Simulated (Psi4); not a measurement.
# C2H4Cl (SMILES [CH2]CCl): UB3LYP/6-311+G(d,p)

Aim: the energy change on altering one bond length of C2H4Cl at UB3LYP/6-311+G**, from 2 runs. 

The results are computed with Psi4 1.11.

1 further run of the same task is left out (set aside as unsound or not needed).

### 1 The molecule

C2H4Cl: 7 atoms, total charge 0, spin state doublet. SMILES: `[CH2]CCl`. The coordinates come from a GFN2-xTB relaxation. This is one conformer, not always the lowest.

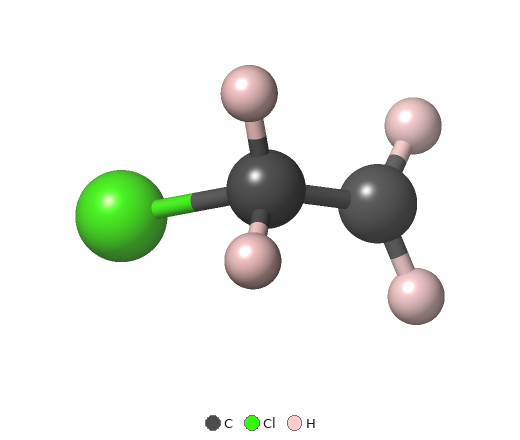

The structure, seen from a chosen angle (carbon dark grey, chlorine green, hydrogen pink).

### 2 A single-point energy at UB3LYP/6-311+G(d,p)

Input file job.json:

```json
{
 "schema_name": "qcschema_input",
 "schema_version": 1,
 "molecule": {
  "schema_name": "qcschema_molecule",
  "schema_version": 2,
  "symbols": ["C", "C", "Cl", "H", "H", "H", "H"],
  "geometry": [-1.26114652, 0.65169095, -0.91519436, 0.98517092, 0.088288, 0.45958139, 0.71063151, -3.27308124, 1.75281547, -1.45849062, 0.06542232, -2.84823301, -2.9193812, 1.31617535, 0.04858486, 1.25105539, 1.18105993, 2.17537713, 2.69216053, -0.02953642, -0.67295037],
  "molecular_charge": 0,
  "molecular_multiplicity": 2,
  "fix_symmetry": "c1"
 },
 "driver": "energy",
 "model": {
  "method": "b3lyp",
  "basis": "6-311+G**"
 },
 "keywords": {
  "reference": "uks",
  "puream": true,
  "e_convergence": 1e-09,
  "d_convergence": 1e-08,
  "scf_type": "pk",
  "dft_radial_points": 99,
  "dft_spherical_points": 590,
  "maxiter": 200
 }
}
```

Launch:

```
$ psi4 --qcschema job.json -n 1 --memory 1600MB
```

stdout:

```text
[...]
  Running in c1 symmetry.
[...]
  Nuclear repulsion =   93.595827944789178
[...]
  Multiplicity = 2
[...]
  Nalpha       = 17
  Nbeta        = 16
[...]
    Number of basis functions: 98
[...]
   @UKS iter   1:  -538.34278818584437   -5.02334e-02   9.31743e-03 ADIIS/DIIS
[...]
   @UKS iter  14:  -538.80954408844264   -1.36424e-12   4.21573e-09 DIIS
[...]
   @S^2 Observed:                7.558831927E-01
[...]
    Orbital Energies [Eh]
    ---------------------
    Alpha Occupied:
       1A   -101.535221     2A    -10.241050     3A    -10.207759
       4A     -9.449032     5A     -7.214991     6A     -7.203912
       7A     -7.203400     8A     -0.854936     9A     -0.761231
      10A     -0.627121    11A     -0.506922    12A     -0.455429
      13A     -0.420621    14A     -0.404395    15A     -0.308165
      16A     -0.301252    17A     -0.244081
    Alpha Virtual:
      18A     -0.006201    19A      0.011959    20A      0.028202
      21A      0.035185    22A      0.049423    23A      0.070836
      24A      0.074660    25A      0.084210    26A      0.097756
[...]
  @UKS Final Energy:  -538.80954408844264
   => Energetics <=
    Nuclear Repulsion Energy =             93.5958279447891783
    One-Electron Energy =                -925.9521376338805112
    Two-Electron Energy =                 326.2656983814765113
    DFT Exchange-Correlation Energy =     -32.7189327808278634
    Empirical Dispersion Energy =           0.0000000000000000
    VV10 Nonlocal Energy =                  0.0000000000000000
    Total Energy =                       -538.8095440884426353
[...]
 Multipole Moments:
 ------------------------------------------------------------------------------------
     Multipole            Electronic (a.u.)      Nuclear  (a.u.)        Total (a.u.)
 ------------------------------------------------------------------------------------
 L = 1.  Multiply by 2.5417464519 to convert [e a0] to [Debye]
 Dipole X            :          1.0286939           -1.0622350           -0.0335411
 Dipole Y            :         -4.4522482            5.2950190            0.8427708
 Dipole Z            :          2.4152362           -2.7906526           -0.3754164
 Magnitude           :                                                    0.9232146
[...]
```

The result, in JSON:

```text
{
 "driver": "energy",
 "model": {
  "method": "b3lyp",
  "basis": "6-311+G**"
 },
 "success": true,
 "return_result": -538.8095440884426,
 "properties": {
  "calcinfo_nbasis": 98,
  "calcinfo_nmo": 98,
  "calcinfo_nalpha": 17,
  "calcinfo_nbeta": 16,
  "calcinfo_natom": 7,
  "nuclear_repulsion_energy": 93.59582794478918,
  "return_energy": -538.8095440884426,
  "scf_one_electron_energy": -925.9521376338805,
  "scf_two_electron_energy": 326.2656983814765,
  "scf_xc_energy": -32.71893278082786,
  "scf_dipole_moment": [-0.03354109149702644, 0.8427708073541851, -0.37541643249785484],
  "scf_total_energy": -538.8095440884426,
  "scf_iterations": 14
 }
}
```

Wall time 34 s (1 thread of Intel Xeon at 2.60GHz (Ice Lake), shared host); peak memory 0.72 GiB.

### 3 The distorted shape: energy and gradient at UB3LYP/6-311+G(d,p)

Input file calc.in:

```
memory 1600 mb

molecule {
  0 2
  C
  C 1 r2
  Cl 2 r3 1 a3
  H 1 r4 2 a4 3 d4
  H 1 r5 4 a5 2 d5
  H 2 r6 1 a6 5 d6
  H 2 r7 6 a7 1 d7

  r2 = 1.425185
  r3 = 1.911394
  a3 = 108.30324
  r4 = 1.3962
  a4 = 120.45386
  d4 = -83.37835
  r5 = 1.074132
  a5 = 117.86233
  d5 = -167.61348
  r6 = 1.085626
  a6 = 115.06143
  d6 = -29.31655
  r7 = 1.085823
  a7 = 112.60547
  d7 = 134.5779
  symmetry c1
  no_reorient
  no_com
}

set {
  reference            uks
  puream               true
  e_convergence        1e-09
  d_convergence        1e-08
  scf_type             pk
  dft_radial_points    99
  dft_spherical_points 590
  maxiter              200
}

e, wfn = gradient("b3lyp/6-311+G**", return_wfn=True)
oeprop(wfn, "MAYER_INDICES", "LOWDIN_CHARGES", "MULLIKEN_CHARGES", title="B3LYP")
print_variables()
```

Launch:

```
$ psi4 calc.in calc.out -n 1
```

calc.out:

```text
[...]
  Running in c1 symmetry.
[...]
  Nuclear repulsion =   92.518163920728128
[...]
  Multiplicity = 2
[...]
  Nalpha       = 17
  Nbeta        = 16
[...]
    Number of basis functions: 98
[...]
   @UKS iter   1:  -538.39526616472779   -1.77632e-01   8.44926e-03 ADIIS/DIIS
[...]
   @UKS iter  14:  -538.77279029910608   -1.26192e-11   6.70911e-09 DIIS
[...]
   @S^2 Observed:                7.576518411E-01
[...]
    Orbital Energies [Eh]
    ---------------------
    Alpha Occupied:
       1A   -101.536091     2A    -10.244649     3A    -10.234040
       4A     -9.449896     5A     -7.215910     6A     -7.204752
       7A     -7.204244     8A     -0.855421     9A     -0.757262
      10A     -0.615533    11A     -0.497638    12A     -0.450433
      13A     -0.422096    14A     -0.376150    15A     -0.309108
      16A     -0.302037    17A     -0.245160
    Alpha Virtual:
      18A     -0.008863    19A     -0.001727    20A      0.019619
      21A      0.030337    22A      0.048256    23A      0.062318
      24A      0.071696    25A      0.082915    26A      0.096186
[...]
  @UKS Final Energy:  -538.77279029910608
   => Energetics <=
    Nuclear Repulsion Energy =             92.5181639207281279
    One-Electron Energy =                -923.8165173574717528
    Two-Electron Energy =                 325.1684646483675465
    DFT Exchange-Correlation Energy =     -32.6429015107300060
    Empirical Dispersion Energy =           0.0000000000000000
    VV10 Nonlocal Energy =                  0.0000000000000000
    Total Energy =                       -538.7727902991060773
[...]
 Multipole Moments:
 ------------------------------------------------------------------------------------
     Multipole            Electronic (a.u.)      Nuclear  (a.u.)        Total (a.u.)
 ------------------------------------------------------------------------------------
 L = 1.  Multiply by 2.5417464519 to convert [e a0] to [Debye]
 Dipole X            :         -0.2881869            0.2447828           -0.0434041
 Dipole Y            :         -4.1663561            4.9982929            0.8319368
 Dipole Z            :          3.2183382           -3.5638580           -0.3455198
 Magnitude           :                                                    0.9018796
[...]
  -Total Gradient:
     Atom            X                  Y                   Z
    ------   -----------------  -----------------  -----------------
       1       -0.077173755082     0.003993284262     0.054822997821
       2       -0.007027112625     0.005775670946    -0.013413730163
       3        0.000137933459     0.002754520684    -0.002098707271
       4        0.080559999726    -0.008713841075    -0.047233869995
       5        0.001876373528     0.001255768649     0.007606161791
       6        0.000240297947    -0.002858819027     0.000839259081
       7        0.001387558931    -0.002205109083    -0.000520343283
[...]
  Mulliken Charges: (a.u.)
   Center  Symbol    Alpha    Beta     Spin     Total
       1     C     3.57989  2.59001  0.98989 -0.16990
       2     C     3.28057  3.34619 -0.06562 -0.62677
       3    CL     8.55062  8.39022  0.16040  0.05916
       4     H     0.40273  0.46149 -0.05877  0.13578
       5     H     0.39564  0.43842 -0.04278  0.16594
       6     H     0.39582  0.38777  0.00806  0.21641
       7     H     0.39473  0.38590  0.00882  0.21937
   Total alpha = 17.00000, Total beta = 16.00000, Total charge = -0.00000
  Lowdin Charges: (a.u.)
[...]
```

Wall time 41 s (1 thread of Intel Xeon at 2.60GHz (Ice Lake), shared host); peak memory 0.72 GiB.

### 4 Outcome

Level: UB3LYP/6-311+G**.

| quantity | value |
| --- | --- |
| first shape: total energy | -538.80954 Eh |
| first shape: dipole moment | 2.35 D |
| first shape: HOMO energy (highest over α and β) | -6.64 eV |
| first shape: LUMO energy (lowest over α and β) | -3.13 eV |
| first shape: ⟨S²⟩ | 0.756 |
| distorted shape: total energy | -538.77279 Eh |
| distorted shape: dipole moment | 2.29 D |
| distorted shape: HOMO energy (highest over α and β) | -6.67 eV |
| distorted shape: LUMO energy (lowest over α and β) | -3.12 eV |
| distorted shape: ⟨S²⟩ | 0.758 |
| distorted shape: largest force on an atom | 4.872 eV/Å |
| energy change with the C1–H4 bond stretched from 1.074 to 1.396 Å | 1.000 eV |

With the C1–H4 bond stretched from 1.074 to 1.396 Å the energy rises by 1.00 eV (96 kJ/mol). The first shape isn't relaxed at this level, so the change isn't measured from a minimum. Mulliken charges (distorted shape) run from -0.63 on C2 to +0.22 on H7; in a basis this large or diffuse they mean little.
